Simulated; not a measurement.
**Run report: C4H10As, geometry relaxation**

- system: C4H10As, multiplicity 2
- method: B3LYP/def2-SVP, UKS

Figures and captions count atoms from 1; the log counts them from 0 in places.

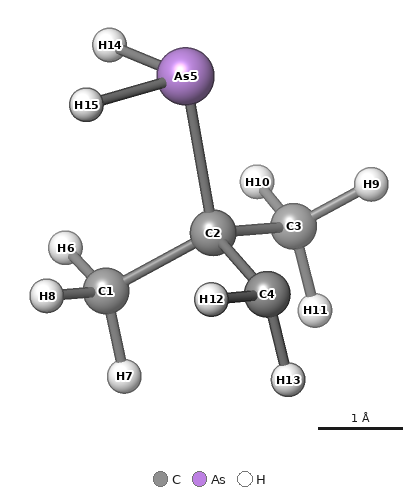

The input geometry (ball-and-stick view, seen at a tilt; atoms are numbered from 1 in the order of the input). Bond lengths as drawn: As–C 2.00 Å, As–H 1.53 Å, C–C 1.52 Å and C–H 1.09 to 1.10 Å.

### Input file
```yaml
crystal:
  periodic: [false, false, false]
  atoms:
    - symbol: C
      position_ang: [-0.717890, 0.539940, -1.081360]
    - symbol: C
      position_ang: [0.054860, -0.041520, 0.091200]
    - symbol: C
      position_ang: [1.484990, 0.483340, 0.094820]
    - symbol: C
      position_ang: [0.055130, -1.563360, 0.022190]
    - symbol: As
      position_ang: [-0.758180, 0.464170, 1.848200]
    - symbol: H
      position_ang: [-0.738750, 1.631540, -1.046800]
    - symbol: H
      position_ang: [-0.245750, 0.243470, -2.026510]
    - symbol: H
      position_ang: [-1.750400, 0.183790, -1.098030]
    - symbol: H
      position_ang: [2.061280, 0.083870, 0.933440]
    - symbol: H
      position_ang: [1.513620, 1.574770, 0.153010]
    - symbol: H
      position_ang: [1.993890, 0.187820, -0.829660]
    - symbol: H
      position_ang: [-0.960890, -1.967220, 0.027040]
    - symbol: H
      position_ang: [0.538760, -1.895410, -0.903450]
    - symbol: H
      position_ang: [-0.937310, 1.940600, 1.510000]
    - symbol: H
      position_ang: [-2.193680, 0.141230, 1.446500]
basis:
  gaussian:
    orbitals: def2-SVP
magnetization:
  spin_polarized: true
  initial_magnetization: 1
hamiltonian:
  xc: {name: B3LYP}
relax: {}
```

Hardware: 8 threads of Arm Neoverse V1, 24 GiB of memory available, shared host.

Run as:
```bash
dft run input.yaml --threads 8 --pin off --max-ram 17400MiB --events-out events.jsonl --progress --plain --runs-dir runs
```

### Output
```
The last accepted step is kept in runs//last_step.txt (removed where the run ends without a failure and the disk answers)
Functional definition: B3LYP
  name "B3LYP"
  parameter a0 = 0.2
  parameter ax = 0.72
  parameter ac = 0.81
  exchange = (1 - a0 - ax)*slater_x + ax*b88_x + a0*exact_x
  correlation = (1 - ac)*vwn_rpa_c + ac*lyp_c
1552 factors; integrals over basis functions are off by at most 3.3e-4 eV
mean field evaluation 1: about -65119.2542 eV, gradient 5.6e1 eV
mean field evaluation 2: about -64963.6142 eV, gradient 1.4e2 eV
mean field evaluation 4: about -65140.2485 eV, gradient 1.2e1 eV
mean field evaluation 8: about -65140.9797 eV, gradient 5.4e-1 eV
mean field evaluation 16: about -65140.9811 eV, gradient 3.2e-4 eV
mean field -65140.98113961 eV, -2393.8869027378 hartree, gradient 7.2e-5 eV, S^2 0.752648; 0 other end points of the search recorded, 0 dependent functions left out
the calculation of the forces begins
reference -65140.98138170 eV, -2393.8869116346 hartree; 34, 33 occupied and 104, 105 virtual orbitals, 1552 factors
relax step   1: F+E_penalty+E_count = -65140.98113961 eV  Δ(F+E_penalty+E_count) = +0.000e0 eV  max|allowed force component| = 1.439e0 eV/Å  Δτ_max = 0.0000 Å  (31 SCF iters, accepted)
these checks for a lower state are left out or cut short: starts, cluster_reference, orbital_swaps, neighbouring_geometries, increment
1552 factors; integrals over basis functions are off by at most 3.4e-4 eV
mean field -65141.21116533 eV, -2393.8953560271 hartree, gradient 1.5e-5 eV, S^2 0.753558; 0 other end points of the search recorded, 0 dependent functions left out
[... from here on the field's lines of each further geometry are left out, up to the last ...]
relax step   2: F+E_penalty+E_count = -65141.21116533 eV  Δ(F+E_penalty+E_count) = -2.300e-1 eV  max|allowed force component| = 9.823e-1 eV/Å  Δτ_max = 0.1927 Å  (32 SCF iters, accepted)
relax step   3: F+E_penalty+E_count = -65141.28231061 eV  Δ(F+E_penalty+E_count) = -7.115e-2 eV  max|allowed force component| = 5.407e-1 eV/Å  Δτ_max = 0.1321 Å  (31 SCF iters, accepted)
relax step   4: F+E_penalty+E_count = -65141.32012242 eV  Δ(F+E_penalty+E_count) = -3.781e-2 eV  max|allowed force component| = 2.429e-1 eV/Å  Δτ_max = 0.2000 Å  (31 SCF iters, accepted)
relax step   5: F+E_penalty+E_count = -65141.35129409 eV  Δ(F+E_penalty+E_count) = -3.117e-2 eV  max|allowed force component| = 2.072e-1 eV/Å  Δτ_max = 0.2000 Å  (31 SCF iters, accepted)
relax step   6: F+E_penalty+E_count = -65141.38171434 eV  Δ(F+E_penalty+E_count) = -3.042e-2 eV  max|allowed force component| = 2.324e-1 eV/Å  Δτ_max = 0.2000 Å  (32 SCF iters, accepted)
relax step   7: F+E_penalty+E_count = -65141.39031415 eV  Δ(F+E_penalty+E_count) = -8.600e-3 eV  max|allowed force component| = 8.703e-1 eV/Å  Δτ_max = 0.1957 Å  (32 SCF iters, accepted)
relax step   8: F+E_penalty+E_count = -65141.42393061 eV  Δ(F+E_penalty+E_count) = -3.362e-2 eV  max|allowed force component| = 7.445e-2 eV/Å  Δτ_max = 0.2000 Å  (31 SCF iters, accepted)
relax step   9: F+E_penalty+E_count = -65141.42609153 eV  Δ(F+E_penalty+E_count) = -2.161e-3 eV  max|allowed force component| = 1.261e-1 eV/Å  Δτ_max = 0.1333 Å  (31 SCF iters, accepted)
relax step  10: F+E_penalty+E_count = -65141.42686097 eV  Δ(F+E_penalty+E_count) = -7.694e-4 eV  max|allowed force component| = 7.252e-2 eV/Å  Δτ_max = 0.0326 Å  (33 SCF iters, accepted)
the calculation of the forces begins
reference -65141.42757423 eV, -2393.9033089076 hartree; 34, 33 occupied and 104, 105 virtual orbitals, 1552 factors
relax step  11: F+E_penalty+E_count = -65141.42732682 eV  Δ(F+E_penalty+E_count) = -4.658e-4 eV  max|allowed force component| = 8.869e-3 eV/Å  Δτ_max = 0.0098 Å  (26 SCF iters, accepted)
1552 factors; integrals over basis functions are off by at most 5.7e-4 eV
mean field evaluation 96: about -65141.4074 eV, gradient 2.6e-1 eV
```

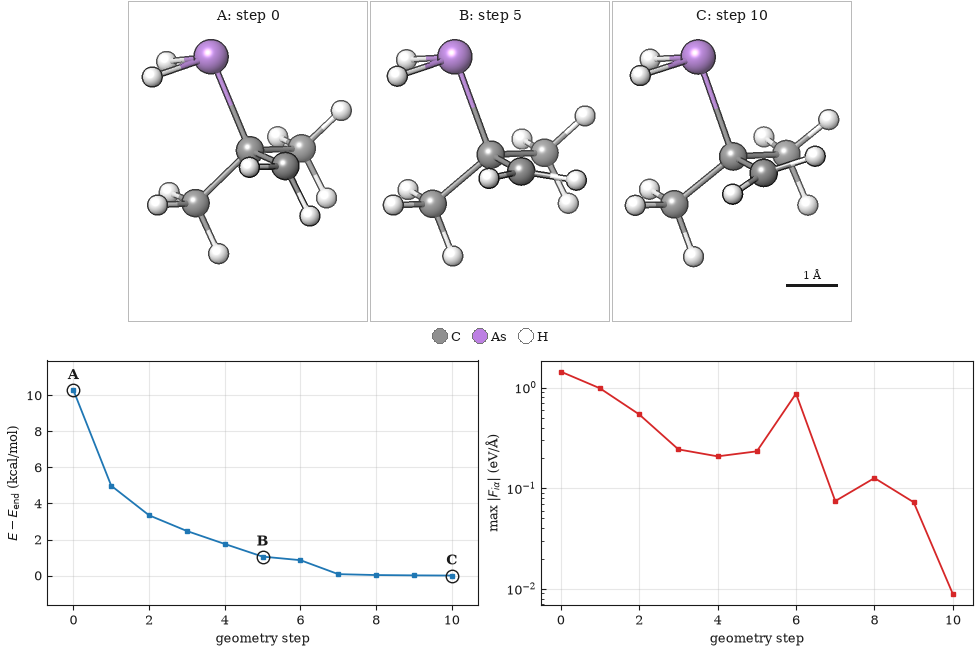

Frames of the relaxation (ball-and-stick view, seen at a tilt) above the curves, on which the letters mark them (the first geometry is step 0 here and step 1 in the log).

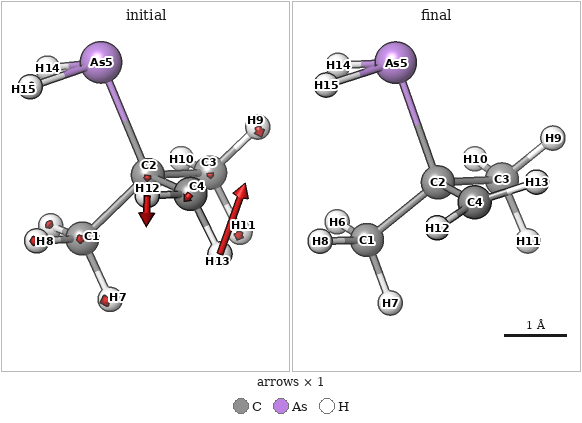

Before (left) and after (right) the relaxation, at one scale (ball-and-stick view, seen at a tilt). The red arrows give the displacements, at true length. The energy falls by 10.3 kcal/mol in 10 geometry steps. The largest force component goes from 1.4 to 0.0089 eV/Å. The largest move after the best rigid fit is that of H13, 1.28 Å. By element the largest moves are H 1.28 Å, C 0.18 Å, As 0.07 Å. Distances before and after: C2–As5 2.001 → 2.086 Å, C2–C4 1.523 → 1.476 Å, C1–C2 1.520 → 1.535 Å, As5–H14 1.525 → 1.538 Å. Among the angles that change: C2–C4–H13 109.9° → 120.8°, H12–C4–H13 107.6° → 117.8°, C2–C4–H12 111.6° → 120.6°. (Atoms are counted from 1 in the order of the input.)

```
mean field -65141.42732682 eV, -2393.9032998155 hartree, gradient 2.3e-5 eV, S^2 0.754931; 1 other end points of the search recorded, 0 dependent functions left out
the calculation of the forces begins
reference -65141.42757423 eV, -2393.9033089076 hartree; 34, 33 occupied and 104, 105 virtual orbitals, 1552 factors
Total energy: -65141.42757423 eV, -2393.9033089076 hartree
Atom 0 at    -0.781442     0.657085    -1.116264 Å, force     0.001068     0.000180     0.000492 eV/Å
Atom 1 at     0.049915    -0.044342    -0.032869 Å, force     0.008207     0.002857     0.003381 eV/Å
Atom 2 at     1.502150     0.463249    -0.029263 Å, force    -0.001678     0.001429    -0.001748 eV/Å
Atom 3 at    -0.028146    -1.515082    -0.132067 Å, force    -0.002037    -0.003865    -0.002232 eV/Å
Atom 4 at    -0.701356     0.398622     1.862185 Å, force     0.004093     0.005902     0.008869 eV/Å
Atom 5 at    -0.777324     1.750194    -0.987156 Å, force    -0.000431     0.001385    -0.000424 eV/Å
Atom 6 at    -0.363845     0.432717    -2.114229 Å, force    -0.000711    -0.000009    -0.000738 eV/Å
Atom 7 at    -1.829161     0.319113    -1.108003 Å, force    -0.000864    -0.000225    -0.000002 eV/Å
Atom 8 at     2.105665    -0.031505     0.748130 Å, force    -0.000646    -0.000678    -0.000028 eV/Å
Atom 9 at     1.551753     1.550718     0.142506 Å, force    -0.000508    -0.001217    -0.001518 eV/Å
Atom 10 at     1.976592     0.256025    -1.004106 Å, force    -0.000945    -0.000624     0.000063 eV/Å
Atom 11 at    -0.936390    -2.000379    -0.500357 Å, force    -0.000256    -0.001929     0.000135 eV/Å
Atom 12 at     0.741121    -2.148098     0.319238 Å, force     0.000111     0.001695    -0.000417 eV/Å
Atom 13 at    -0.963208     1.887480     1.577952 Å, force     0.000345    -0.003223     0.000305 eV/Å
Atom 14 at    -2.146644     0.031231     1.514893 Å, force    -0.005747    -0.001678    -0.006139 eV/Å
Dipole moment:     0.026596     0.021315    -0.164826 e Å
```

### Trajectory as extended XYZ (Å, eV, eV/Å), 7 of the 11 frames kept, from step=1 to step=11
```
15
Properties=species:S:1:pos:R:3:forces:R:3 step=1 energy=-65140.98114
C    -0.7179    0.5399   -1.0814   -0.1510  -0.2157  -0.2379
C     0.0549   -0.0415    0.0912    0.4887  -0.5495   0.6870
C     1.4850    0.4833    0.0948    0.1139   0.0473  -0.0124
C     0.0551   -1.5634    0.0222   -0.9879   1.2301  -1.4388
As   -0.7582    0.4642    1.8482   -0.0591  -0.0094   0.5671
H    -0.7388    1.6315   -1.0468    0.0193   0.3221   0.0469
H    -0.2457    0.2435   -2.0265    0.0923  -0.0434  -0.2747
H    -1.7504    0.1838   -1.0980   -0.2981  -0.0633  -0.0520
H     2.0613    0.0839    0.9334    0.1637  -0.0984   0.1999
H     1.5136    1.5748    0.1530    0.0365   0.3128   0.0040
H     1.9939    0.1878   -0.8297    0.1714  -0.0633  -0.2407
H    -0.9609   -1.9672    0.0270   -0.1370  -0.4997   0.6281
H     0.5388   -1.8954   -0.9034    0.7041  -0.4886   0.1968
H    -0.9373    1.9406    1.5100   -0.0249   0.1489  -0.0404
H    -2.1937    0.1412    1.4465   -0.1320  -0.0300  -0.0329
15
Properties=species:S:1:pos:R:3:forces:R:3 step=3 energy=-65141.28231
C    -0.7416    0.6109   -1.1069   -0.0470   0.1354  -0.0762
C     0.0388   -0.0272    0.0579   -0.0156  -0.4700  -0.0823
C     1.4918    0.4708    0.0685    0.0299   0.0089  -0.0164
C    -0.0168   -1.5283   -0.0713    0.2002  -0.3166  -0.4414
As   -0.7741    0.4493    1.8585   -0.0185   0.0095   0.0909
H    -0.7397    1.7110   -1.0365    0.0025   0.0164   0.0063
H    -0.2783    0.3358   -2.0713    0.0065  -0.0063  -0.0038
H    -1.7893    0.2761   -1.1318   -0.0089  -0.0129   0.0103
H     2.0675    0.0358    0.9000   -0.0005  -0.0126   0.0080
H     1.5420    1.5681    0.1553    0.0002   0.0110  -0.0050
H     1.9986    0.1897   -0.8709    0.0069  -0.0024  -0.0224
H    -0.9487   -2.0882    0.1315    0.2753   0.2504  -0.0209
H     0.7313   -2.0548   -0.7195   -0.4202   0.3874   0.5407
H    -0.9664    1.9346    1.5258   -0.0091   0.0119   0.0147
H    -2.2155    0.1234    1.4514   -0.0018  -0.0101  -0.0023
15
Properties=species:S:1:pos:R:3:forces:R:3 step=4 energy=-65141.32012
C    -0.7486    0.6252   -1.1232   -0.0152   0.0470   0.0012
C     0.0391   -0.0305    0.0314   -0.0363  -0.0935  -0.0158
C     1.4945    0.4622    0.0433   -0.0004   0.0064  -0.0209
C    -0.0266   -1.5210   -0.0773    0.1411  -0.1053  -0.1913
As   -0.7644    0.4393    1.8579    0.0398  -0.1680   0.1270
H    -0.7403    1.7239   -1.0396   -0.0114   0.0146   0.0023
H    -0.2948    0.3564   -2.0948    0.0042   0.0016   0.0277
H    -1.7968    0.2908   -1.1413   -0.0077   0.0087   0.0033
H     2.0627    0.0255    0.8799    0.0101   0.0020  -0.0176
H     1.5505    1.5598    0.1269    0.0022  -0.0062   0.0003
H     2.0019    0.1755   -0.8952   -0.0030   0.0023   0.0073
H    -0.9816   -2.0493    0.0404    0.0885   0.0634  -0.0232
H     0.8081   -2.0815   -0.5368   -0.2164   0.1457   0.2429
H    -0.9963    1.9278    1.5964    0.0168   0.1050  -0.1170
H    -2.2077    0.1028    1.4726   -0.0122  -0.0236  -0.0261
15
Properties=species:S:1:pos:R:3:forces:R:3 step=6 energy=-65141.38171
C    -0.7668    0.6552   -1.1133   -0.0027   0.0183   0.0097
C     0.0417   -0.0338    0.0036    0.0268  -0.0690  -0.0735
C     1.4980    0.4556    0.0076    0.0032   0.0193  -0.0176
C    -0.0403   -1.5138   -0.0992    0.1815  -0.0879  -0.0977
As   -0.7359    0.4188    1.8558   -0.0455   0.0001   0.0782
H    -0.7536    1.7516   -1.0036   -0.0033  -0.0133   0.0038
H    -0.3335    0.4063   -2.0989   -0.0038   0.0072   0.0133
H    -1.8172    0.3269   -1.1178   -0.0093  -0.0038  -0.0004
H     2.0752    0.0072    0.8315    0.0091  -0.0108  -0.0070
H     1.5582    1.5515    0.1087   -0.0020  -0.0115  -0.0012
H     1.9948    0.1808   -0.9398   -0.0091   0.0101   0.0020
H    -1.0126   -2.0101   -0.1877    0.0597   0.0087  -0.0256
H     0.8690   -2.1326   -0.1459   -0.2324   0.1037   0.1121
H    -1.0016    1.9014    1.5544   -0.0028   0.0283  -0.0029
H    -2.1759    0.0420    1.4851    0.0305   0.0005   0.0068
15
Properties=species:S:1:pos:R:3:forces:R:3 step=8 energy=-65141.42393
C    -0.7762    0.6641   -1.1135   -0.0003   0.0114  -0.0194
C     0.0524   -0.0377   -0.0281   -0.0066  -0.0468  -0.0200
C     1.5062    0.4591   -0.0270   -0.0012   0.0244   0.0012
C    -0.0354   -1.5092   -0.1287    0.0745  -0.0197   0.0159
As   -0.7066    0.3994    1.8582   -0.0179   0.0400   0.0353
H    -0.7686    1.7575   -0.9862   -0.0059   0.0048  -0.0004
H    -0.3575    0.4356   -2.1098   -0.0021   0.0052  -0.0067
H    -1.8245    0.3283   -1.1065   -0.0056   0.0025   0.0002
H     2.0963   -0.0136    0.7736    0.0180  -0.0067  -0.0033
H     1.5599    1.5511    0.1101    0.0059   0.0015   0.0079
H     1.9901    0.2190   -0.9894   -0.0001  -0.0021  -0.0072
H    -0.9750   -1.9892   -0.4150   -0.0037  -0.0162  -0.0210
H     0.7795   -2.1478    0.2287   -0.0589   0.0294   0.0062
H    -0.9992    1.8849    1.5757    0.0160  -0.0265  -0.0006
H    -2.1417    0.0057    1.4984   -0.0119  -0.0012   0.0117
15
Properties=species:S:1:pos:R:3:forces:R:3 step=9 energy=-65141.42609
C    -0.7828    0.6638   -1.1148    0.0125  -0.0918   0.0360
C     0.0479   -0.0460   -0.0333    0.0933   0.1261  -0.0055
C     1.5026    0.4609   -0.0344   -0.0063  -0.0427   0.0185
C    -0.0250   -1.5170   -0.1270   -0.0606   0.0312  -0.0357
As   -0.7004    0.4015    1.8621   -0.0191  -0.0074  -0.0021
H    -0.7745    1.7572   -0.9860    0.0109  -0.0198   0.0159
H    -0.3680    0.4378   -2.1134   -0.0078  -0.0015  -0.0111
H    -1.8312    0.3286   -1.1011   -0.0098   0.0074  -0.0210
H     2.1085   -0.0379    0.7387   -0.0033  -0.0009   0.0021
H     1.5584    1.5469    0.1406   -0.0164   0.0211  -0.0032
H     1.9730    0.2532   -1.0111   -0.0051   0.0044  -0.0038
H    -0.9222   -2.0045   -0.5194    0.0089  -0.0143   0.0128
H     0.7316   -2.1440    0.3531   -0.0021  -0.0035  -0.0127
H    -0.9770    1.8881    1.5761    0.0067  -0.0155  -0.0059
H    -2.1412    0.0186    1.5105   -0.0019   0.0071   0.0159
15
Properties=species:S:1:pos:R:3:forces:R:3 step=11 energy=-65141.42733
C    -0.7814    0.6571   -1.1163    0.0011   0.0002   0.0005
C     0.0499   -0.0443   -0.0329    0.0082   0.0029   0.0034
C     1.5022    0.4632   -0.0293   -0.0017   0.0014  -0.0017
C    -0.0281   -1.5151   -0.1321   -0.0020  -0.0039  -0.0022
As   -0.7014    0.3986    1.8622    0.0041   0.0059   0.0089
H    -0.7773    1.7502   -0.9872   -0.0004   0.0014  -0.0004
H    -0.3638    0.4327   -2.1142   -0.0007   0.0000  -0.0007
H    -1.8292    0.3191   -1.1080   -0.0009  -0.0002   0.0000
H     2.1057   -0.0315    0.7481   -0.0006  -0.0007   0.0000
H     1.5518    1.5507    0.1425   -0.0005  -0.0012  -0.0015
H     1.9766    0.2560   -1.0041   -0.0009  -0.0006   0.0001
H    -0.9364   -2.0004   -0.5004   -0.0003  -0.0019   0.0001
H     0.7411   -2.1481    0.3192    0.0001   0.0017  -0.0004
H    -0.9632    1.8875    1.5780    0.0003  -0.0032   0.0003
H    -2.1466    0.0312    1.5149   -0.0057  -0.0017  -0.0061
```

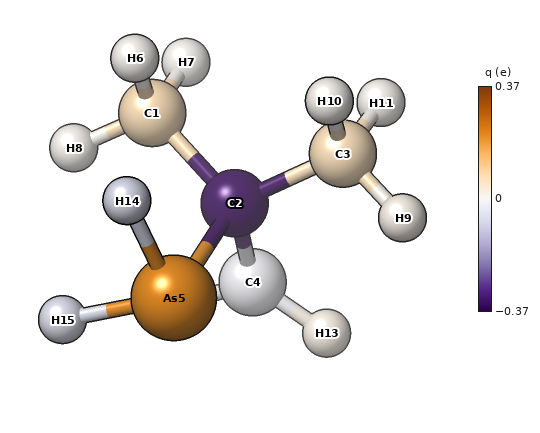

Mulliken charges, as the colour of each atom (ball-and-stick view, seen at a tilt; atoms are numbered from 1 in the order of the input; Mulliken charges depend strongly on the basis). By element: C −0.35 to +0.09, As +0.22 and H −0.07 to +0.03 e.

### Key numbers

```json
{"quantity": "outcome", "value": "converged"}
{"quantity": "total energy", "value": "−2393.903309 hartree"}
{"quantity": "basis functions", "value": "138"}
{"quantity": "largest force", "value": "0.011 eV/Å"}
{"quantity": "⟨S²⟩", "value": "0.755"}
{"quantity": "SCF solution under orbital rotations", "value": "stable"}
{"quantity": "dipole moment", "value": "0.81 D"}
{"quantity": "wall time", "value": "32 s (CPU time 3.9 min)"}
{"quantity": "peak memory", "value": "0.61 GiB"}
```
